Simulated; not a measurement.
# interstitial Ti in Si: molecular dynamics

The plan is to see whether the interstitial stays in its void or moves on. The start is relaxed first. Runs: 150 steps of 2 fs under a Nosé-Hoover thermostat at 1200 K; 140 steps of 18 fs at constant energy, with velocities drawn for 1680 K. The host cell (diamond) has 16 atoms; the extra atom is the last.

All numbers below are computed with an electronic-structure code (DFT PBE, plane waves, PAW, scalar-relativistic, no spin polarisation).

1 further run of the same task is left out (it didn't finish).

### Step 1. Starting point

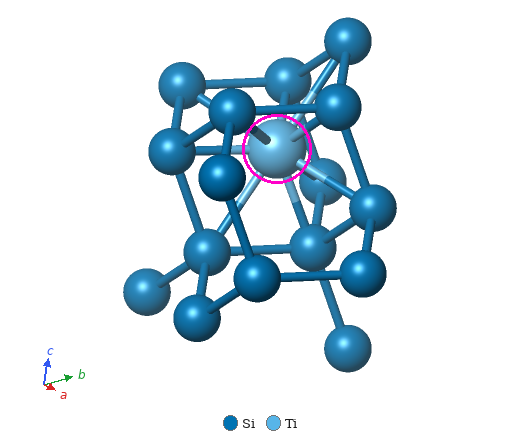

Start, viewed slightly off an axis; silicon blue, titanium blue. Each atom of the cell is drawn once, at one copy chosen for all pictures, so bonds across the cell's faces may be missing. Ringed: Ti17.

Structure file:

```xyz
17
Lattice="0.0000 5.4300 5.4300 5.4300 0.0000 5.4300 5.4300 5.4300 0.0000" Properties=species:S:1:pos:R:3 pbc="T T T"
Si    0.0000    0.0000    0.0000
Si    1.3575    1.3575    1.3575
Si    2.7150    2.7150    0.0000
Si    4.0725    4.0725    1.3575
Si    2.7150    0.0000    2.7150
Si    4.0725    1.3575    4.0725
Si    5.4300    2.7150    2.7150
Si    6.7875    4.0725    4.0725
Si    0.0000    2.7150    2.7150
Si    1.3575    4.0725    4.0725
Si    2.7150    5.4300    2.7150
Si    4.0725    6.7875    4.0725
Si    2.7150    2.7150    5.4300
Si    4.0725    4.0725    6.7875
Si    5.4300    5.4300    5.4300
Si    6.7875    6.7875    6.7875
Ti    9.4570    9.4977    9.5095
```

### Step 2. Relaxing the start

Input file input.yaml:

```yaml
crystal:
  lattice:
    - [0.0, 5.43, 5.43]
    - [5.43, 0.0, 5.43]
    - [5.43, 5.43, 0.0]
  atoms:
    - { symbol: Si, position: [0.0, 0.0, 0.0] }
    - { symbol: Si, position: [0.125, 0.125, 0.125] }
    - { symbol: Si, position: [0.0, 0.0, 0.5] }
    - { symbol: Si, position: [0.125, 0.125, 0.625] }
    - { symbol: Si, position: [0.0, 0.5, 0.0] }
    - { symbol: Si, position: [0.125, 0.625, 0.125] }
    - { symbol: Si, position: [0.0, 0.5, 0.5] }
    - { symbol: Si, position: [0.125, 0.625, 0.625] }
    - { symbol: Si, position: [0.5, 0.0, 0.0] }
    - { symbol: Si, position: [0.625, 0.125, 0.125] }
    - { symbol: Si, position: [0.5, 0.0, 0.5] }
    - { symbol: Si, position: [0.625, 0.125, 0.625] }
    - { symbol: Si, position: [0.5, 0.5, 0.0] }
    - { symbol: Si, position: [0.625, 0.625, 0.125] }
    - { symbol: Si, position: [0.5, 0.5, 0.5] }
    - { symbol: Si, position: [0.625, 0.625, 0.625] }
    - { symbol: Ti, position: [0.8793902, 0.87189, 0.8697262] }
basis:
  ecutwfc: 420.0
kpoints:
  mp_grid: { grid: [2, 2, 2] }
hamiltonian:
  xc: pbe
  pseudopotentials: { kind: paw, paw: { folder: soft_1 } }
scf:
  occupations: { method: fermi_dirac, width: 0.05 }
  lower_state_search: "off"
relax:
  f_tol: 0.08
  max_steps: 25
  adjacent_minimum: "off"
```

Launch:

```bash
> dft run input.yaml --threads 1 --pin off --max-ram 3072MiB --backend cpu --events-out ev --progress --plain --runs-dir out
```

Standard output:

```text
Warning: RAYON_NUM_THREADS=1 ignored (pool sized by the plan → 1); use --threads N
Engine: dft, aarch64-unknown-linux-gnu
Pseudopotentials: kind: paw
Pseudopotential: Si, paw, valence charge 4, recommended cutoff 420 eV (normal), <dir>
Pseudopotential: Ti, paw, valence charge 12, recommended cutoff 420 eV (normal), <dir>
Functional definition: PBE
  parameter kappa = 0.804
  parameter beta = 0.06672455060314922
  exchange = pbe_x(kappa = kappa, mu = beta*pi^2/3)
  correlation = pbe_c(beta = beta)
Crystal: 17 atoms, lattice volume = 320.206 Å³
Basis set: ecut = 420 eV, 6231 PW (Γ), exchange–correlation on 108×108×108 points (8 copies of the dense FFT grid, shifted against one another)
Bands: 55, of which v1, the nominal top of the filled ones, is band 38 counted from 1 (37 counted from 0)
Symmetry: 1 space group operations
Space group: P1 (ITA 1), of the structure as read, at distance tolerance 6.8e-5 Å
k-points: 8
Non-local potential: Si, projectors of the file, l = 0: 2, l = 1: 2, l = 2: 1
Non-local potential: Ti, projectors of the file, l = 0: 3, l = 1: 2, l = 2: 3, l = 3: 1
PAW form: soft (Blöchl's): semilocal exchange-correlation on the pseudo side does not see the compensation charge
PAW one-centre angular grid: Si, 110 points (default); XC on 64 Gauss nodes
PAW one-centre angular grid: Ti, 590 points (default); XC on 64 Gauss nodes
Initial density: superposition of atomic densities (chi_scale 0.1, normalization cell, long waves kept (reshape's long-wave potential 0.02 eV rms))
Initial wavefunctions: pseudopotential atomic-orbital guess
Functional: x = pbe(κ = 0.804, μ = 0.2195149727645171), c = pbe(β = 0.06672455060314922)
SCF iter   1: F=—  HF=-12677.505434 eV  |F-HF|=—  |Δ(HF+E_count)|=         —  Δρ=9.92e-2  dr2=8.61e1  ethr=3.10e-3  ⟨swp⟩=7.8  Hψ=2297  notcnv=0  defer=29
preconditioner: auto → Kerker (q_TF=auto, 2.147 Å⁻¹)  [metal: Δε(μ)=0.015 eV  Ē_g=7.606 eV  σ=0.050 eV  W_gap=0.08  n_scr=58 (ndim 8)  ℏωp=17.1 eV  f_vac=0.000  D(μ)=16.07/eV (n_scr^D=168)]
SCF iter   2: F=—  HF=-12672.300706 eV  |F-HF|=—  |Δ(HF+E_count)|=    5.20e0  Δρ=4.75e-2  dr2=2.26e1  ethr=3.10e-3  ⟨swp⟩=4.6  Hψ=1015  notcnv=0  defer=46
SCF iter   3: F=—  HF=-12669.920063 eV  |F-HF|=—  |Δ(HF+E_count)|=    2.38e0  Δρ=7.51e-3  dr2=4.44e-1  ethr=3.10e-3  ⟨swp⟩=4.0  Hψ=884  notcnv=0  defer=46
SCF iter   4: F=—  HF=-12669.892315 eV  |F-HF|=—  |Δ(HF+E_count)|=   2.77e-2  Δρ=2.25e-3  dr2=2.73e-2  ethr=5.84e-4  ⟨swp⟩=3.5  Hψ=596  notcnv=0  defer=35
SCF iter   5: F=—  HF=-12669.902466 eV  |F-HF|=—  |Δ(HF+E_count)|=   1.02e-2  Δρ=6.24e-4  dr2=2.25e-3  ethr=3.59e-5  ⟨swp⟩=2.5  Hψ=802  notcnv=0  defer=35
SCF iter   6: F=—  HF=-12669.903582 eV  |F-HF|=—  |Δ(HF+E_count)|=   1.12e-3  Δρ=1.76e-4  dr2=1.50e-4  ethr=2.96e-6  ⟨swp⟩=2.0  Hψ=652  notcnv=0  defer=35
SCF iter   7: F=-12669.903621 eV  HF=-12669.903627 eV  |F-HF|=6.01e-6  |Δ(HF+E_count)|=   4.49e-5  Δρ=6.19e-5  dr2=1.57e-5  ethr=1.32e-7  ⟨swp⟩=3.0  Hψ=1700  notcnv=0
SCF 1 converged in 7 iterations: F = -12669.903621 eV  dr2 = 1.57e-5
relax step   1: F+E_penalty+E_count = -12669.90362095 eV  Δ(F+E_penalty+E_count) = +0.000e0 eV  max|allowed force component| = 1.169e0 eV/Å  Δτ_max = 0.0000 Å  (7 SCF iters, dr2 threshold 1.00e-4 eV, accepted)
Initial density: handed on by an earlier stage of this run
Initial wavefunctions: those handed on with the density
iter 1 solved again at ethr=1.07e-3 eV; its pass at ethr=3.10e-3 eV (dr2=8.12e-1 eV) is discarded
SCF iter   1: F=—  HF=-12670.335153 eV  |F-HF|=—  |Δ(HF+E_count)|=         —  Δρ=8.79e-3  dr2=8.14e-1  ethr=1.07e-3  ⟨swp⟩=1.0  Hψ=1629  notcnv=0  defer=27
preconditioner: auto → Kerker (q_TF=auto, 2.147 Å⁻¹)  [metal: Δε(μ)=0.084 eV  Ē_g=7.614 eV  σ=0.050 eV  W_gap=0.40  n_scr=58 (ndim 8)  ℏωp=17.1 eV  f_vac=0.000  D(μ)=11.78/eV (n_scr^D=88)]
SCF iter   2: F=—  HF=-12670.275112 eV  |F-HF|=—  |Δ(HF+E_count)|=   6.00e-2  Δρ=4.22e-3  dr2=2.13e-1  ethr=1.07e-3  ⟨swp⟩=2.0  Hψ=471  notcnv=0  defer=27
SCF iter   3: F=—  HF=-12670.253489 eV  |F-HF|=—  |Δ(HF+E_count)|=   2.16e-2  Δρ=5.87e-4  dr2=1.74e-3  ethr=2.81e-4  ⟨swp⟩=3.0  Hψ=592  notcnv=0  defer=27
SCF iter   4: F=—  HF=-12670.253810 eV  |F-HF|=—  |Δ(HF+E_count)|=   3.21e-4  Δρ=1.78e-4  dr2=2.06e-4  ethr=2.28e-6  ⟨swp⟩=2.4  Hψ=670  notcnv=0  defer=27
iter 5 did not close the SCF: its close was put off for the readings that it lacked (scf_convergence_deferred on its scf_iter line)
SCF iter   5: F=-12670.253790 eV  HF=-12670.253795 eV  |F-HF|=4.92e-6  |Δ(HF+E_count)|=   1.43e-5  Δρ=4.36e-5  dr2=1.86e-5  ethr=2.71e-7  ⟨swp⟩=2.8  Hψ=702  notcnv=0  defer=27
SCF iter   6: F=-12670.253795 eV  HF=-12670.253797 eV  |F-HF|=1.34e-6  |Δ(HF+E_count)|=   1.38e-6  Δρ=1.74e-5  dr2=2.93e-6  ethr=2.45e-8  ⟨swp⟩=2.2  Hψ=1393  notcnv=0
SCF 2 converged in 6 iterations: F = -12670.253795 eV  dr2 = 2.93e-6
relax step   2: F+E_penalty+E_count = -12670.25379533 eV  Δ(F+E_penalty+E_count) = -3.502e-1 eV  max|allowed force component| = 3.207e-1 eV/Å  Δτ_max = 0.0563 Å  (6 SCF iters, dr2 threshold 8.54e-5 eV, accepted)
SCF iter   1: F=—  HF=-12670.284950 eV  |F-HF|=—  |Δ(HF+E_count)|=         —  Δρ=3.02e-3  dr2=9.72e-2  ethr=1.07e-3  ⟨swp⟩=3.8  Hψ=809  notcnv=0  defer=27
preconditioner: auto → Kerker (q_TF=auto, 2.147 Å⁻¹)  [metal: Δε(μ)=0.074 eV  Ē_g=7.588 eV  σ=0.050 eV  W_gap=0.35  n_scr=58 (ndim 8)  ℏωp=17.1 eV  f_vac=0.000  D(μ)=12.46/eV (n_scr^D=112)]
SCF iter   2: F=—  HF=-12670.279371 eV  |F-HF|=—  |Δ(HF+E_count)|=   5.58e-3  Δρ=1.49e-3  dr2=2.75e-2  ethr=1.28e-4  ⟨swp⟩=1.9  Hψ=532  notcnv=0  defer=27
SCF iter   3: F=—  HF=-12670.276446 eV  |F-HF|=—  |Δ(HF+E_count)|=   2.92e-3  Δρ=1.55e-4  dr2=1.30e-4  ethr=3.62e-5  ⟨swp⟩=2.0  Hψ=426  notcnv=0  defer=27
SCF iter   4: F=—  HF=-12670.276417 eV  |F-HF|=—  |Δ(HF+E_count)|=   2.96e-5  Δρ=4.11e-5  dr2=8.78e-6  ethr=1.71e-7  ⟨swp⟩=3.4  Hψ=793  notcnv=0  defer=27
iter 5 did not close the SCF: its close was put off for the readings that it lacked (scf_convergence_deferred on its scf_iter line)
SCF iter   5: F=-12670.276415 eV  HF=-12670.276416 eV  |F-HF|=1.71e-6  |Δ(HF+E_count)|=   5.92e-7  Δρ=1.18e-5  dr2=2.50e-6  ethr=1.16e-8  ⟨swp⟩=2.4  Hψ=696  notcnv=0  defer=27
SCF iter   6: F=-12670.276416 eV  HF=-12670.276416 eV  |F-HF|=1.46e-7  |Δ(HF+E_count)|=   1.32e-7  Δρ=4.30e-6  dr2=2.71e-7  ethr=3.29e-9  ⟨swp⟩=2.1  Hψ=1345  notcnv=0
SCF 3 converged in 6 iterations: F = -12670.276416 eV  dr2 = 2.71e-7
relax step   3: F+E_penalty+E_count = -12670.27641602 eV  Δ(F+E_penalty+E_count) = -2.262e-2 eV  max|allowed force component| = 2.422e-2 eV/Å  Δτ_max = 0.0215 Å  (6 SCF iters, dr2 threshold 6.43e-6 eV, accepted)
iter 1 solved again at ethr=3.47e-10 eV; its pass at ethr=3.10e-3 eV (dr2=2.64e-7 eV) is discarded
SCF iter   1: F=—  HF=-12670.276482 eV  |F-HF|=—  |Δ(HF+E_count)|=         —  Δρ=4.30e-6  dr2=2.64e-7  ethr=3.47e-10  ⟨swp⟩=1.0  Hψ=1096  notcnv=0  defer=27
preconditioner: auto → Kerker (q_TF=auto, 2.147 Å⁻¹)  [metal: Δε(μ)=0.067 eV  Ē_g=7.578 eV  σ=0.050 eV  W_gap=0.32  n_scr=58 (ndim 8)  ℏωp=17.1 eV  f_vac=0.000  D(μ)=13.14/eV (n_scr^D=112)]
SCF iter   2: F=—  HF=-12670.276416 eV  |F-HF|=—  |Δ(HF+E_count)|=   6.58e-5  Δρ=2.99e-6  dr2=1.33e-7  ethr=3.47e-10  ⟨swp⟩=2.0  Hψ=683  notcnv=0  defer=27
iter 3 did not close the SCF: its close was put off for the readings that it lacked (scf_convergence_deferred on its scf_iter line)
SCF iter   3: F=-12670.276416 eV  HF=-12670.276416 eV  |F-HF|=2.04e-9  |Δ(HF+E_count)|=   4.21e-9  Δρ=1.08e-6  dr2=7.13e-9  ethr=1.75e-10  ⟨swp⟩=2.0  Hψ=573  notcnv=0  defer=27
iter 4 did not close the SCF: its close was put off for the readings that it lacked (scf_convergence_deferred on its scf_iter line)
SCF iter   4: F=-12670.276416 eV  HF=-12670.276416 eV  |F-HF|=1.36e-10  |Δ(HF+E_count)|=  6.20e-10  Δρ=3.87e-7  dr2=8.41e-10  ethr=9.38e-12  ⟨swp⟩=2.2  Hψ=644  notcnv=0  defer=27
iter 5 did not close the SCF: its close was put off for the readings that it lacked (scf_convergence_deferred on its scf_iter line)
SCF iter   5: F=-12670.276416 eV  HF=-12670.276416 eV  |F-HF|=0.00e0  |Δ(HF+E_count)|=  9.28e-11  Δρ=4.19e-8  dr2=1.12e-11  ethr=1.11e-12  ⟨swp⟩=2.6  Hψ=653  notcnv=0  defer=27
SCF iter   6: F=-12670.276416 eV  HF=-12670.276416 eV  |F-HF|=1.82e-12  |Δ(HF+E_count)|=  5.46e-12  Δρ=1.33e-8  dr2=1.34e-12  ethr=1.00e-12  ⟨swp⟩=1.0  Hψ=885  notcnv=0
SCF 4 converged in 6 iterations: F = -12670.276416 eV  dr2 = 1.34e-12
relax step   4: F+E_penalty+E_count = -12670.27641616 eV  Δ(F+E_penalty+E_count) = -1.455e-7 eV  max|allowed force component| = 2.432e-2 eV/Å  Δτ_max = 0.0000 Å  (6 SCF iters, accepted)
SCF converged after 6 iterations
Free energy (F): -12670.276416 eV
Harris-Foulkes:  -12670.276416 eV  (|F-HF|=1.82e-12)
Internal energy: -12670.178819 eV  (E = F + TS)
E sigma→0 (E₀):  -12670.227617 eV
Entropy (-TS):   -0.097598 eV (-5.741 meV/atom)
Fermi energy:    7.585072 eV
--- Per-component energies (eV) ---
  E_band       = -107.212711
  E_kinetic    = 946.384820
  E_local      = -2116.982185  (includes V_loc(G=0)·N_el)
  E_nonlocal   = 427.035231
  E_hartree    = 876.544189
  E_xc         = -1023.396405
  E_vxc        = -915.007681  (∫ρ·V_xc dr)
  E_paw        = -9229.343893  (= ΣΔE_a)
  E_vpaw       = -201.731793  (= ΣTr[D̂ρ^β])
  E_aug_tail   = 0.000518  (compensation charges beyond the density's cutoff)
  E_ewald      = -2550.421093
  E_smearing   = -0.097598  (= −TS)
  E_closure    = -0.000000  (closes the sum)
  Σ components = -12670.276416   (vs F -12670.276416, Δ=0.00e0)
--- Forces (eV/Å), atoms counted from 1 ---
  atom   1  Si    -0.02431550    -0.01364773    -0.01047008
  atom   2  Si    -0.00051859    -0.00029221     0.00031926
  atom   3  Si     0.00680132     0.01796189    -0.01744676
  atom   4  Si    -0.00165722    -0.00748821     0.00014350
  atom   5  Si     0.00588409    -0.01974197     0.02025432
  atom   6  Si     0.00042198     0.00389012    -0.00717554
  atom   7  Si    -0.00293389     0.00572887     0.00508691
  atom   8  Si     0.00879156    -0.00133600     0.00103519
  atom   9  Si    -0.02387538     0.01054803     0.01372293
  atom  10  Si     0.01782263     0.00106043    -0.00070356
  atom  11  Si     0.00458795    -0.00203147     0.00191195
  atom  12  Si    -0.00198698    -0.00064597     0.00751954
  atom  13  Si     0.00363766     0.00158783    -0.00170553
  atom  14  Si     0.00008943     0.00720493    -0.00444970
  atom  15  Si    -0.00277145    -0.00503731    -0.00567982
  atom  16  Si    -0.00148538    -0.00009445     0.00020217
  atom  17  Ti     0.01150749     0.00233317    -0.00256474
  max |Σ_I F_I| component: 2.81e-7 eV/Å
--- Relaxed structure (4 steps of the walk, 4 accepted, 0 SCFs on fresh bases) ---
  F+E_penalty+E_count = -12670.27641616 eV   max|allowed force component| = 2.432e-2 eV/Å
  atoms:
    - { symbol: Si, position: [0.004267543712738546, 0.003898184448786608, 0.003826462561987979] }
    - { symbol: Si, position: [0.12494572099611312, 0.12499753673638248, 0.12511741257851866] }
    - { symbol: Si, position: [0.004004805302537718, 0.003945770855462883, 0.48805466470506637] }
    - { symbol: Si, position: [0.12901571622404043, 0.12821171730358918, 0.6214331262254855] }
    - { symbol: Si, position: [0.004055467831707099, 0.4879805321673535, 0.0039221831427390386] }
    - { symbol: Si, position: [0.12904447696123358, 0.6215082019081545, 0.12797095826491695] }
    - { symbol: Si, position: [-0.003879925259620054, 0.5011809920273231, 0.5009611369228752] }
    - { symbol: Si, position: [0.1288329916378544, 0.6211550055999393, 0.6212172487856027] }
    - { symbol: Si, position: [0.4880179092537835, 0.0039006773675756834, 0.0038253763704513] }
    - { symbol: Si, position: [0.6219202885759748, 0.12821618283637978, 0.1279475075888845] }
    - { symbol: Si, position: [0.5018984626612912, -0.004684801721879239, 0.5009199984022861] }
    - { symbol: Si, position: [0.6213556657967303, 0.12821669396517926, 0.6214455120722479] }
    - { symbol: Si, position: [0.5019181988397827, 0.5011585071960463, -0.004960648120998945] }
    - { symbol: Si, position: [0.6214951230132336, 0.6215231216183609, 0.1279734865910298] }
    - { symbol: Si, position: [0.5017720232082789, 0.5011835210618675, 0.5009616567514596] }
    - { symbol: Si, position: [0.6254754560002725, 0.6246801764147799, 0.6244053156652788] }
    - { symbol: Ti, position: [0.8752502752440484, 0.874817980214699, 0.8747048014921689] }
```

It took 29 s on 1 thread of Arm Neoverse V1, shared host; peak memory 0.55 GiB.

Step by step:

```
step  energy from step 1 (eV/cell)  largest force component (eV/Å)
   1                        0.0000                          1.1691
   2                       -0.3502                          0.3207
   3                       -0.3728                          0.0242
   4                       -0.3728                          0.0243
```

Step 1 is the start. Step 4 solves the same geometry again.

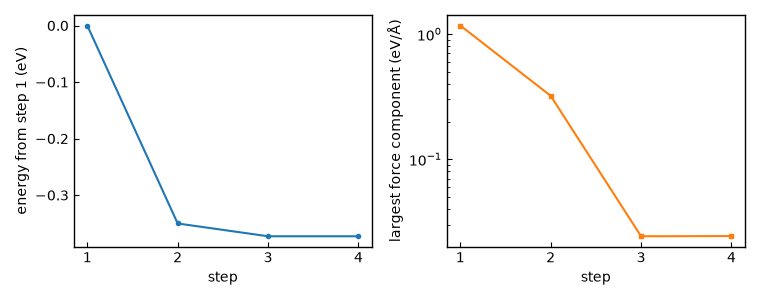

Energy and largest force along the relaxation.

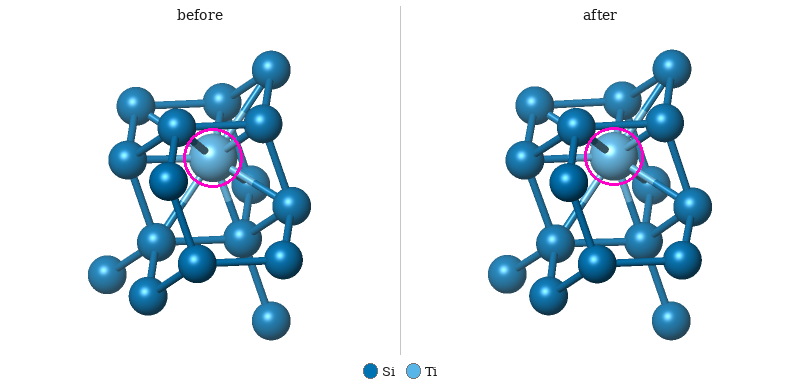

The structure before (left) and after (right), drawn at the same scale. Each atom of the cell is drawn once, at one copy chosen for all pictures, so bonds across the cell's faces may be missing.

The largest move, 0.08 Å, is shared by several atoms, Si5 among them.

### Step 3. Run 1

150 steps of 2 fs under a Nosé-Hoover thermostat at 1200 K, from the relaxed start.

Input file input.yaml:

```yaml
crystal:
  lattice:
    - [0.0, 5.43, 5.43]
    - [5.43, 0.0, 5.43]
    - [5.43, 5.43, 0.0]
  atoms:
    - { symbol: Si, position: [0.00426754, 0.00389818, 0.00382646] }
    - { symbol: Si, position: [0.12494572, 0.12499754, 0.12511741] }
    - { symbol: Si, position: [0.00400481, 0.00394577, 0.48805466] }
    - { symbol: Si, position: [0.12901572, 0.12821172, 0.62143313] }
    - { symbol: Si, position: [0.00405547, 0.48798053, 0.00392218] }
    - { symbol: Si, position: [0.12904448, 0.6215082, 0.12797096] }
    - { symbol: Si, position: [-0.00387993, 0.50118099, 0.50096114] }
    - { symbol: Si, position: [0.12883299, 0.62115501, 0.62121725] }
    - { symbol: Si, position: [0.48801791, 0.00390068, 0.00382538] }
    - { symbol: Si, position: [0.62192029, 0.12821618, 0.12794751] }
    - { symbol: Si, position: [0.50189846, -0.0046848, 0.50092] }
    - { symbol: Si, position: [0.62135567, 0.12821669, 0.62144551] }
    - { symbol: Si, position: [0.5019182, 0.50115851, -0.00496065] }
    - { symbol: Si, position: [0.62149512, 0.62152312, 0.12797349] }
    - { symbol: Si, position: [0.50177202, 0.50118352, 0.50096166] }
    - { symbol: Si, position: [0.62547546, 0.62468018, 0.62440532] }
    - { symbol: Ti, position: [0.87525028, 0.87481798, 0.8747048] }
basis:
  ecutwfc: 420.0
kpoints:
  mp_grid: { grid: [2, 2, 2] }
hamiltonian:
  xc: pbe
  pseudopotentials: { kind: paw, paw: { folder: soft_1 } }
scf:
  occupations: { method: fermi_dirac, width: 0.05 }
  lower_state_search: "off"
md:
  timestep: 2
  n_steps: 150
  ensemble: nvt_nose_hoover
  temperature: 1200.0
  initial_velocities: maxwell_boltzmann
  seed: 686679
  nose_hoover: { tau: 100.0, chain_length: 3 }
```

Launch:

```bash
> dft run input.yaml --threads 1 --pin off --max-ram 3072MiB --backend cpu --events-out ev --progress --plain --runs-dir out
```

Standard output, cut to the lines that bear on the results:

```text
Warning: md: disabling space-group detection — thermal motion breaks the input geometry's symmetry, so no spatial operation reduces the k-mesh or symmetrises the density; time reversal is kept, so that k and −k are solved as one point where they differ and the mesh holds both, and exact [...]
Warning: RAYON_NUM_THREADS=1 ignored (pool sized by the plan → 1); use --threads N
[...]
Pseudopotentials: kind: paw
Pseudopotential: Si, paw, valence charge 4, recommended cutoff 420 eV (normal), <dir>
Pseudopotential: Ti, paw, valence charge 12, recommended cutoff 420 eV (normal), <dir>
Functional definition: PBE
[...]
md step    22: t =    44.00 fs  T =   514.2 K  F+E_penalty+E_count = -12668.76932913 eV  E_kin = 1.063465 eV  conserved = -12667.78858833 eV  (4 SCF iters)
[...]
md step    33: t =    66.00 fs  T =   679.5 K  F+E_penalty+E_count = -12668.97457413 eV  E_kin = 1.405276 eV  conserved = -12667.78918840 eV  (3 SCF iters)
[...]
md step    44: t =    88.00 fs  T =   661.6 K  F+E_penalty+E_count = -12668.70723979 eV  E_kin = 1.368388 eV  conserved = -12667.78764569 eV  (4 SCF iters)
md step    45: t =    90.00 fs  T =   645.5 K  F+E_penalty+E_count = -12668.65551336 eV  E_kin = 1.335037 eV  conserved = -12667.78772125 eV  (3 SCF iters)
```

### Step 4. More of the same log: dynamics from the start

Output, continued, cut to the lines that bear on the results:

```text
md step    46: t =    92.00 fs  T =   630.6 K  F+E_penalty+E_count = -12668.60693192 eV  E_kin = 1.304165 eV  conserved = -12667.78787705 eV  (4 SCF iters)
[...]
md step    64: t =   128.00 fs  T =   796.8 K  F+E_penalty+E_count = -12668.69316539 eV  E_kin = 1.647893 eV  conserved = -12667.78731219 eV  (4 SCF iters)
[...]
  atom   5  Si    -0.28416704    -0.15102208    -0.68002451
  atom   6  Si    -0.63809526     0.14887124     0.54531042
  atom   7  Si     0.36642908    -1.03653259     0.08910732
  atom   8  Si     1.60461937     0.39721833     0.30805054
[...]
--- Band table (eV; the first three rows and the last of 8) ---
[...]
--- MD trajectory: 150 steps, t = 0.0 → 300.0 fs ---
  final state: T = 1226.6 K   F+E_penalty+E_count = -12668.06211513 eV   E_kin = 2.536824 eV
  conserved energy: peak-to-peak 1.051e-2 eV (6.180e-4 eV/atom) over 300.0 fs
```

Wall time 15 min (1 thread of Arm Neoverse V1, shared host); peak memory 0.63 GiB.

[end of part 1 of 3]
